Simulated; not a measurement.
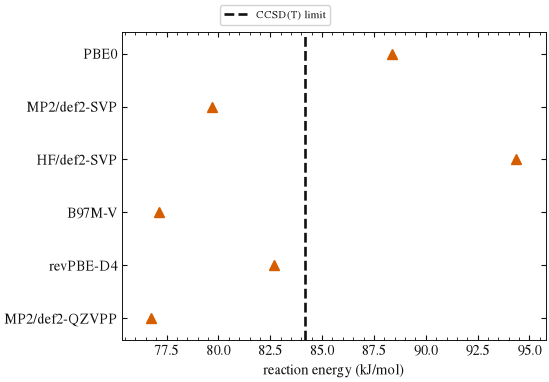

Electronic reaction energy of ZnGaH₂F ([F][Zn][GaH2]) + CH₃Cl (CCl) → CH₂ClFZn ([F][Zn][CH2]Cl) + GaH₃ ([GaH3]) (SMILES in brackets) at several levels (functionals in def2-TZVPP unless a basis is named), isolated molecules at PBE0-D4 triple-zeta geometries, minima by their frequencies, no zero-point or thermal terms. The line is frozen-core CCSD(T) at the basis limit (MP2 extrapolated from triple and quadruple zeta, plus CCSD(T) less MP2 in a smaller set). Choice of cores on heavy atoms: Zn/Cu 3s3p. No dispersion term is added to PBE0. The distance of MP2/def2-SVP, HF/def2-SVP and MP2/def2-QZVPP to the limit includes basis error. The limit lies 6.1 kJ/mol from CCSD(T)/def2-TZVPP, so the line itself is uncertain by a part of that.

> What do zero-point energy and temperature add?

Zero-point change −12.3 kJ/mol; at 298.15 K and 1 bar the CCSD(T) limit plus thermal terms gives an enthalpy of reaction of 71.7 and a free energy of 73.7 kJ/mol (harmonic PBE0-D4 modes, ideal gas).

> Give the values.

| level | kJ/mol | less CCSD(T) limit |
| --- | --- | --- |
| PBE0 | 88.4 | 4.2 |
| MP2/def2-SVP | 79.7 | −4.4 |
| HF/def2-SVP | 94.4 | 10.2 |
| B97M-V | 77.1 | −7.0 |
| revPBE-D4 | 82.7 | −1.5 |
| MP2/def2-QZVPP | 76.8 | −7.4 |
| CCSD(T) limit | 84.2 | 0.0 |

Known limits of this run: no scalar relativity up to krypton; outer-core shells are correlated without core-valence functions, which makes the correlated values less sure; one conformer of each flexible molecule.
